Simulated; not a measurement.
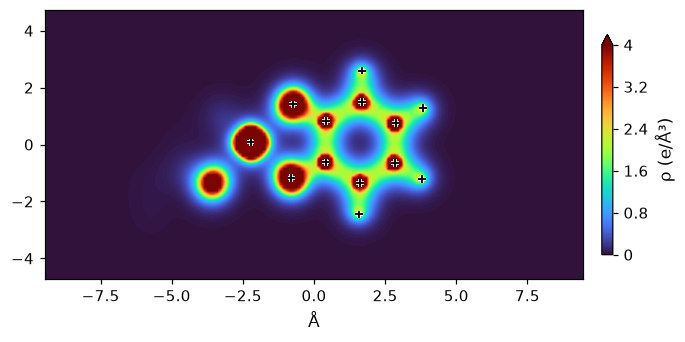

The total electron density on a plane through atoms (crosses mark nuclei in the plane).

Level of theory: UKS PBE0-D4/def2-TZVP.

Candidates:
A. C6H4CoO8 (charge −2, doublet)
B. C12H8CrO5 (charge −1, quartet)
C. C5H11B9FeO3 (charge +1, doublet)

### Which system is this?

Candidate B: C12H8CrO5 on the plane of atoms C5, C6 and H12, which holds Cr, O, C and H. C–O (1.30 Å): ρ is about 2.7 e/Å³ halfway. C–C (1.40 Å): ρ is about 2.1 e/Å³ halfway.

Timing: 3 timed runs behind this (PBE0-D4/def2-TZVP single point) took 6 to 19 s of wall time each, on one NVIDIA H100 GPU, with 2 threads of AMD EPYC 7R13. Shared hosts and GPUs; development build.
